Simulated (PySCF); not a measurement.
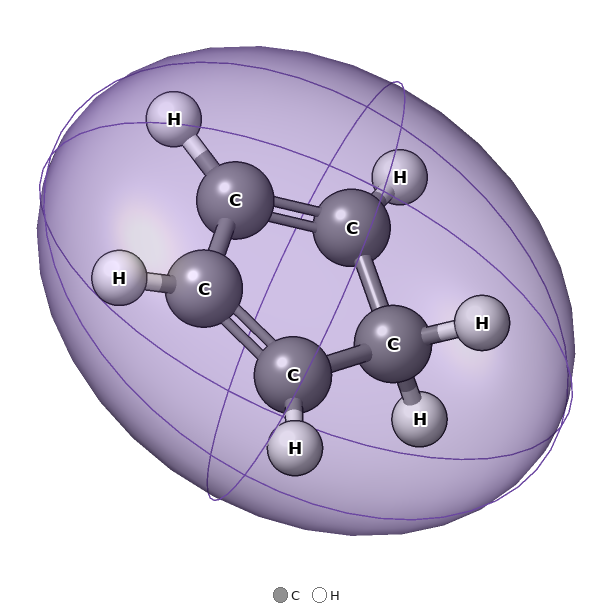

The ellipsoid shows the static dipole polarisability: its half-axes are proportional to the principal values. Geometry: a frame of a GFN2-xTB molecular-dynamics simulation, not a minimum. Method: PBE0/def2-SVPD (PySCF 2.14.0).

### Give the principal values, the mean and the anisotropy.

Principal values 39.0, 59.5, 64.7 bohr³; mean 54.4 bohr³ (8.06 Å³); anisotropy 23.5 bohr³, so the longest axis is 1.66 times the shortest.

Timing: the TDDFT PBE0/def2-SVPD run behind this (11 atoms in its input) took 14 s of wall time on one thread of Arm Neoverse N1, with a peak memory of 0.61 GiB. The host was shared, so the time is rough.
